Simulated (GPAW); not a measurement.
## STM contrast on a 7-layer slab of Li(110)

Wanted: filled- and empty-state images of a 7-layer slab of Li(110), with its work function.

Main program and level: GPAW 26.7.0; GPAW, PAW setups; slab in vacuum, relaxation, in the first sound run; inputs show where later runs differ.

## (1) Starting point

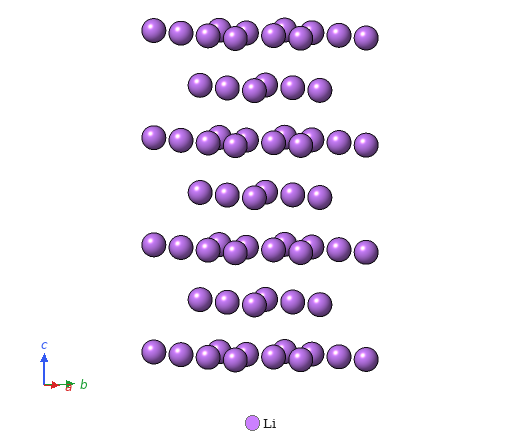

The cell as given, from the side, with the c axis up (lithium purple). 3×2×1 cells are drawn. Some periodic images of atoms are drawn too.

The cell holds 7 atoms: 7 Li. Its edges and angles: a = 3.022 Å, b = 3.022 Å, c = 30.807 Å, α = 90.0°, β = 90.0°, γ = 70.5°. Vacuum lies along c.

## (2) Relaxing the atoms

Forces are removed first; all later runs use this geometry. The lowest 3 atoms are held at bulk positions and keep their forces.

run.py reads:

```python
import json
import numpy as np
from ase import Atoms
from ase.constraints import FixAtoms
from ase.optimize import BFGS
from gpaw import GPAW, PW

slab = Atoms(
    ['Li', 'Li', 'Li', 'Li', 'Li', 'Li', 'Li'],
    positions=[
        [0.00000, 0.00000, 8.00000],
        [2.46780, 0.00000, 10.46780],
        [0.00000, 0.00000, 12.93561],
        [2.46780, 0.00000, 15.40341],
        [0.00000, 0.00000, 17.87121],
        [2.46780, 0.00000, 20.33901],
        [0.00000, 0.00000, 22.80682]],
    cell=[[2.4678, -1.745, 0.0], [2.4678, 1.745, 0.0], [0.0, 0.0, 30.80682]],
    pbc=[True, True, False])

slab.calc = GPAW(mode=PW(400), xc='PBE', kpts={'size': (11, 11, 1), 'gamma': True},
                 occupations={'name': 'fermi-dirac', 'width': 0.1}, nbands='300%',
                 convergence={'density': 1e-05}, maxiter=200,
                 poissonsolver={'dipolelayer': 'xy'},
                 symmetry={'tolerance': 1e-3, 'extra_ids': [1, 1, 1, 0, 0, 0, 0]}, txt='slab.txt')
result = {}
slab.set_constraint(FixAtoms([0, 1, 2]))
path = []
opt = BFGS(slab, maxstep=0.2)
opt.attach(lambda: path.append((slab.get_potential_energy(), slab.positions.tolist(), slab.get_forces().tolist())))
result['relaxed'] = bool(opt.run(fmax=0.03, steps=40))
result['path'] = path
energy = slab.get_potential_energy()
fermi = slab.calc.get_fermi_level()
v = slab.calc.get_electrostatic_potential().mean((0, 1)) - fermi
n = slab.calc.get_pseudo_density().mean((0, 1))
L = slab.cell[2, 2]
z = np.arange(len(v)) * L / len(v)
low, high = slab.positions[:, 2].min(), slab.positions[:, 2].max()
below, above = np.interp([low - 5.8, high + 5.8], z, v)
slopes = [np.interp(x, z, np.gradient(v, z)) for x in (low - 5.8, high + 5.8)]
eps = np.array([[slab.calc.get_eigenvalues(k, s) for k in range(len(slab.calc.get_ibz_k_points()))]
                for s in range(slab.calc.get_number_of_spins())]) - fermi
top, bottom = eps[eps < 0].max(), eps[eps > 0].min()
dipole = slab.get_dipole_moment()[2]
print(f'energy {energy:.4f} eV, Fermi level {fermi:.4f} eV, dipole {dipole:.5f} e A')
print(f'potential 5.8 A off the faces, from the Fermi level: lower {below:.4f} eV, upper {above:.4f} eV')
print(f'slope of the potential there: lower {slopes[0]:.5f}, upper {slopes[1]:.5f} eV/A')
print(f'nearest levels on the mesh: {top:.4f} and {bottom:.4f} eV')
print('magnetic moment', round(slab.get_magnetic_moment(), 3))
result.update(energy=energy, fermi=fermi, dipole=dipole, below=below, above=above, slopes=slopes, edges=[top, bottom],
              z=z.tolist(), v=v.tolist(), n=n.tolist(), positions=slab.positions.tolist(),
              forces=slab.get_forces(apply_constraint=False).tolist(), moments=slab.get_magnetic_moments().tolist())
json.dump(result, open('result.json', 'w'))
```

Started as:

```
$ OMP_NUM_THREADS=1 OPENBLAS_NUM_THREADS=1 python run.py
```

The program printed:

```text
Step          Energy          fmax
BFGS:    0      -12.840047        0.104863
BFGS:    1      -12.840278        0.103483
BFGS:    2      -12.846175        0.052951
BFGS:    3      -12.846343        0.033727
BFGS:    4      -12.846384        0.033355
BFGS:    5      -12.847839        0.026898
energy -12.7948 eV, Fermi level -1.1854 eV, dipole 0.00274 e A
potential 5.8 A off the faces, from the Fermi level: lower 3.2396 eV, upper 3.1854 eV
slope of the potential there: lower -0.00046, upper 0.00046 eV/A
nearest levels on the mesh: -0.0078 and 0.0127 eV
magnetic moment 0.0
```

Run time: 6.3 min. Hardware: 1 thread of Arm Neoverse N1, shared host; peak memory 0.23 GiB.

Step by step:

```csv
step,energy less that of the first step (eV),largest force (eV/Å)
1,0.0000,0.1049
2,-0.0002,0.1035
3,-0.0070,0.0530
4,-0.0070,0.0337
5,-0.0071,0.0334
6,-0.0086,0.0269
```

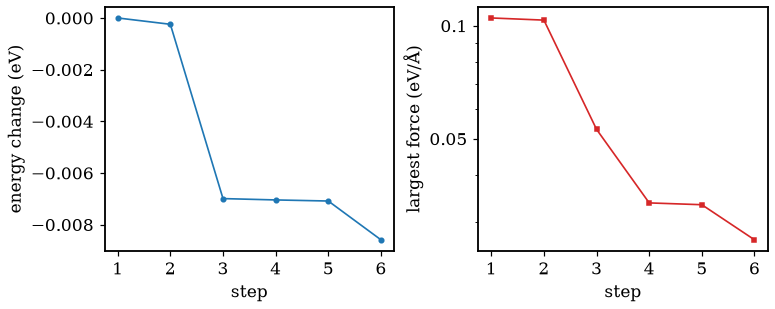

Energy and largest force along the relaxation.

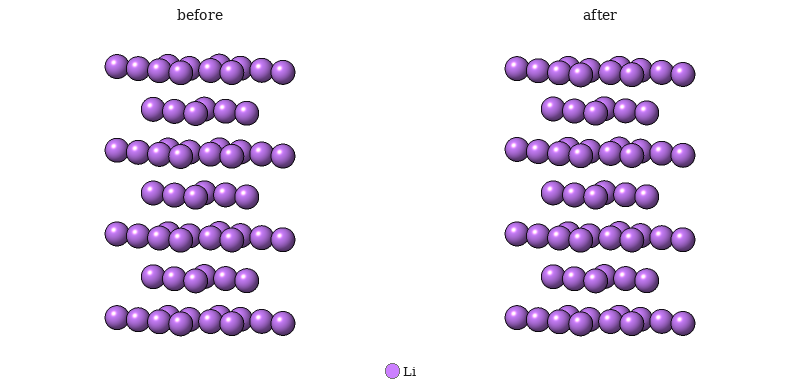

Before and after, at one scale.

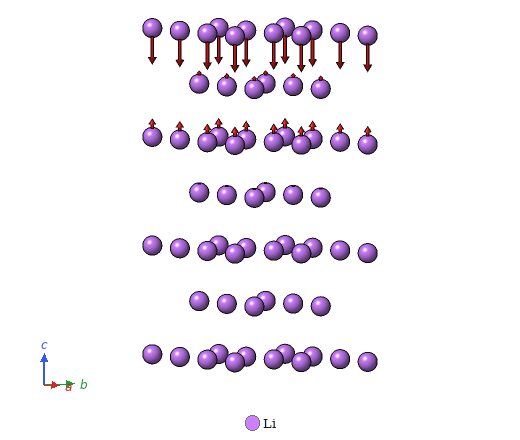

Displacements in the relaxation, exaggerated; the longest in the cell stands for 0.12 Å. 3×2×1 cells are drawn. Some periodic images of atoms are drawn too.

The atoms that moved most (Å):

```csv
atom,dx,dy,dz,length
Li7,0.000,0.000,-0.123,0.123
Li5,0.000,0.000,0.045,0.045
Li6,0.000,0.000,0.022,0.022
Li4,0.000,0.000,0.008,0.008
```

This step gave:

```
dipole along the normal                    : 0.002744 e·Å
levels nearest the Fermi level on the mesh : -0.007783, 0.01273 eV from the Fermi level
upper work function                        : 3.185 eV
lower work function                        : 3.240 eV
```

The electrostatic potential energy of an electron (without an applied field's), less the Fermi level, planar mean oscillates, so the rows of the table below give means over windows of 2.46 Å about each position, cut where the curve ends. Its maxima inside the range that stand out by 2 % of the span (Å: eV): 9.2: 1.87, 11.7: 1.85, 14.2: 1.86, 16.7: 1.93, 19.1: 1.81, 21.5: 1.57. Its minima: 8.0: -3.34, 10.5: -3.09, 12.9: -3.07, 15.4: -3.07, 17.9: -3.04, 20.3: -3.01, 22.7: -3.30.

Table of electrostatic potential energy of an electron (without an applied field's), less the Fermi level, planar mean by z; means over each step:

```csv
z (Å),"electrostatic potential energy of an electron (without an applied field's), less the Fermi level, planar mean (eV)"
1.23,3.24
3.69,3.23
6.15,2.32
8.61,-0.393
11.07,-0.252
13.53,-0.234
15.99,-0.205
18.45,-0.272
20.91,-0.390
23.37,-0.144
25.83,3.10
28.29,3.18
```

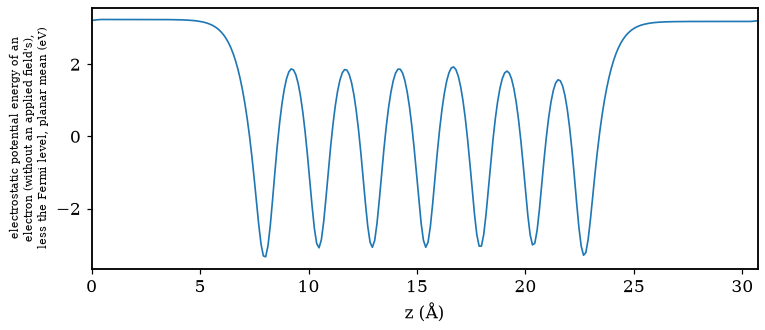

Electrostatic potential energy of an electron (without an applied field's), less the Fermi level, planar mean against z.

The pseudo valence density, planar mean oscillates, so the rows of the table below give means over windows of 2 Å about each position, cut where the curve ends. Its maxima inside the range that stand out by 2 % of the span (Å: e/Å³): 7.5: 0.0412, 8.6: 0.0562, 11.1: 0.0521, 14.8: 0.0516, 17.3: 0.0511, 19.7: 0.0525, 22.0: 0.0594, 23.1: 0.0428. Its minima: 7.9: 0.0330, 10.5: 0.0303, 12.8: 0.0325, 15.4: 0.0302, 18.0: 0.0310, 20.3: 0.0320, 22.7: 0.0343.

The pseudo valence density, planar mean by z; means over each step:

```csv
z (Å),"pseudo valence density, planar mean (e/Å³)"
2,5.5e-6
4,2.9e-4
6,0.00910
8,0.0427
10,0.0460
12,0.0481
14,0.0489
16,0.0455
18,0.0460
20,0.0472
22,0.0513
24,0.0202
26,0.00102
28,2.1e-5
30,4.8e-7
```

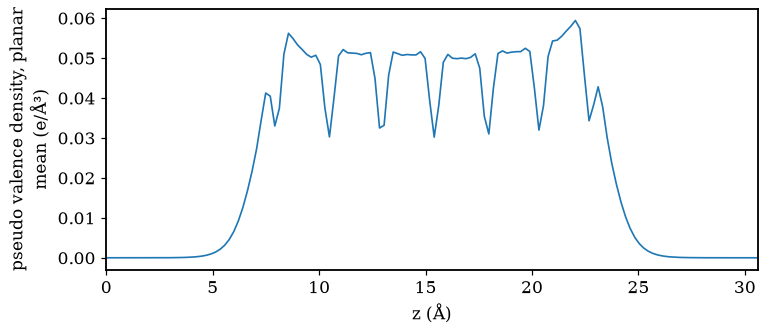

Pseudo valence density, planar mean, plotted against z.

The relaxation lowered the energy of the cell by 0.00859 eV (energies extrapolated to zero smearing; the optimiser's log prints free energies). The largest force left on a free atom is 0.027 eV/Å.

## (3) The slab's potential

With the geometry fixed, the planar mean of the potential gives the vacuum level on each side.

This step: GPAW, PAW setups; slab in vacuum (GPAW 26.7.0).

run.py: that of step 2 with these lines changed.

```diff
@@ -3,4 +3,3 @@
 from ase import Atoms
-from ase.constraints import FixAtoms
-from ase.optimize import BFGS
+from ase.dft.stm import STM
 from gpaw import GPAW, PW
@@ -11,8 +10,8 @@
         [0.00000, 0.00000, 8.00000],
-        [2.46780, 0.00000, 10.46780],
+        [2.46780, -0.00000, 10.46780],
         [0.00000, 0.00000, 12.93561],
-        [2.46780, 0.00000, 15.40341],
-        [0.00000, 0.00000, 17.87121],
-        [2.46780, 0.00000, 20.33901],
-        [0.00000, 0.00000, 22.80682]],
+        [2.46780, -0.00000, 15.41175],
+        [-0.00000, -0.00000, 17.91644],
+        [2.46780, -0.00000, 20.36136],
+        [0.00000, -0.00000, 22.68387]],
     cell=[[2.4678, -1.745, 0.0], [2.4678, 1.745, 0.0], [0.0, 0.0, 30.80682]],
@@ -24,10 +23,4 @@
                  poissonsolver={'dipolelayer': 'xy'},
-                 symmetry={'tolerance': 1e-3, 'extra_ids': [1, 1, 1, 0, 0, 0, 0]}, txt='slab.txt')
+                 symmetry={'tolerance': 1e-3}, txt='slab.txt')
 result = {}
-slab.set_constraint(FixAtoms([0, 1, 2]))
-path = []
-opt = BFGS(slab, maxstep=0.2)
-opt.attach(lambda: path.append((slab.get_potential_energy(), slab.positions.tolist(), slab.get_forces().tolist())))
-result['relaxed'] = bool(opt.run(fmax=0.03, steps=40))
-result['path'] = path
 energy = slab.get_potential_energy()
@@ -53,2 +46,16 @@
               forces=slab.get_forces(apply_constraint=False).tolist(), moments=slab.get_magnetic_moments().tolist())
+
+# Images need the states of the whole zone, up to time reversal
+slab.calc = slab.calc.fixed_density(symmetry={'point_group': False}, txt='states.txt', nbands='390%',
+                                    convergence={'bands': 'CBM+1.3'})
+stm = STM(slab)
+result['stm'] = []
+for bias in [-1.0, 1.0]:
+    height = high + 4.0
+    current = stm.get_averaged_current(bias, height)
+    x, y, h = stm.scan(bias, current)
+    i, f = divmod(height / L * stm.ldos.shape[2], 1)
+    I = abs((1 - f) * stm.ldos[:, :, int(i)] + f * stm.ldos[:, :, int(i) + 1])
+    print(f'bias {bias} V: mean current at 4.0 A {current:.4e}, corrugation {np.ptp(h):.4f} A')
+    result['stm'].append(dict(bias=bias, current=current, h=(h - high).tolist(), I=I.tolist()))
 json.dump(result, open('result.json', 'w'))
```

The program printed:

```text
energy -12.7948 eV, Fermi level -1.1854 eV, dipole 0.00274 e A
potential 5.8 A off the faces, from the Fermi level: lower 3.2396 eV, upper 3.1855 eV
slope of the potential there: lower -0.00046, upper 0.00046 eV/A
nearest levels on the mesh: -0.0078 and 0.0127 eV
magnetic moment 0.0
bias -1.0 V: mean current at 4.0 A 5.5448e-05, corrugation 0.0096 A
bias 1.0 V: mean current at 4.0 A 2.6116e-04, corrugation 0.0089 A
```

The job ended after 2.2 min (1 thread; peak memory 0.37 GiB).

Numbers from this step:

```
corrugation -1 : 0.009636 Å
corrugation 1  : 0.008924 Å
```

The electrostatic potential energy of an electron (without an applied field's), less the Fermi level, planar mean oscillates, so the rows of the table below give means over windows of 2.46 Å about each position, cut where the curve ends. Its maxima inside the range that stand out by 2 % of the span (Å: eV): 9.2: 1.87, 11.7: 1.85, 14.2: 1.86, 16.7: 1.93, 19.1: 1.81, 21.5: 1.57. Its minima: 8.0: -3.34, 10.5: -3.09, 12.9: -3.07, 15.4: -3.07, 17.9: -3.04, 20.3: -3.01, 22.7: -3.30.

The electrostatic potential energy of an electron (without an applied field's), less the Fermi level, planar mean by z; means over each step:

(Unchanged from step 2.)

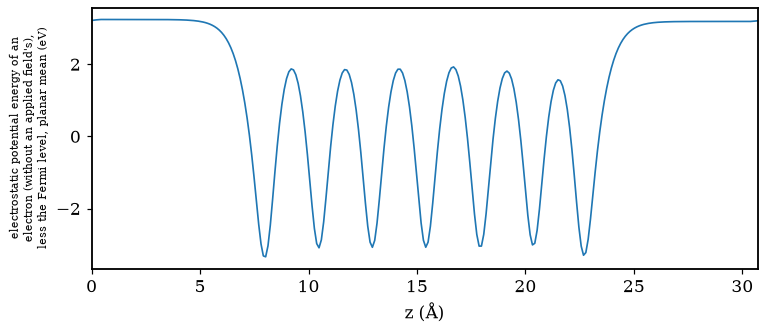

Electrostatic potential energy of an electron (without an applied field's), less the Fermi level, planar mean against z.

The pseudo valence density, planar mean oscillates, so the rows of the table below give means over windows of 2.5 Å about each position, cut where the curve ends. Its maxima inside the range that stand out by 2 % of the span (Å: e/Å³): 7.5: 0.0412, 8.6: 0.0562, 11.1: 0.0521, 14.8: 0.0516, 17.3: 0.0511, 19.7: 0.0525, 22.0: 0.0594, 23.1: 0.0428. Its minima: 7.9: 0.0330, 10.5: 0.0303, 12.8: 0.0325, 15.4: 0.0302, 18.0: 0.0310, 20.3: 0.0320, 22.7: 0.0343.

Table of pseudo valence density, planar mean by z; means over each step:

```csv
z (Å),"pseudo valence density, planar mean (e/Å³)"
0.0,2.7e-7
2.5,2.1e-5
5.0,0.00235
7.5,0.0339
10.0,0.0474
12.5,0.0471
15.0,0.0468
17.5,0.0466
20.0,0.0484
22.5,0.0459
25.0,0.00659
27.5,7.7e-5
30.0,6.9e-7
```

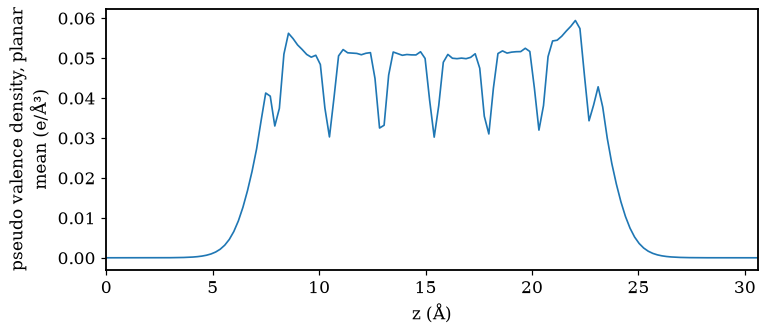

Pseudo valence density, planar mean against z.

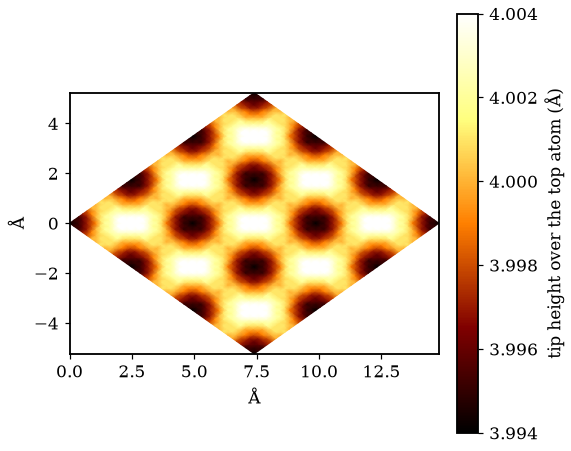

Tip height over the top atom over a1 and a2. Sample bias -1 V, constant current at the mean current 4.0 Å over the top atom. The cell is repeated, with its origin at the lower left corner.

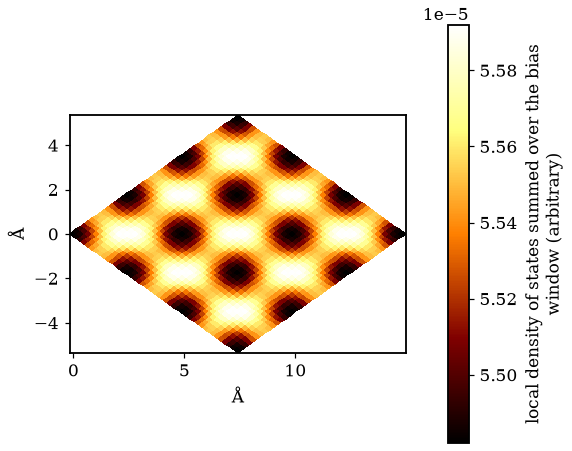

Local density of states summed over the bias window over a1 and a2. Sample bias -1 V, constant height 4.0 Å over the top atom. The cell is repeated, with its origin at the lower left corner.

(Continued in part 2 of 2.)

[Logs are printed without paths, hosts, clocks, repeated set-up lines and the standing remarks that a program may print on its own settings, such as how far it seeks lower states.]

[Hosts, paths, dates, database ids (printed as entryN), source tags and the programs' standing remarks are cut or masked in the printed files.]
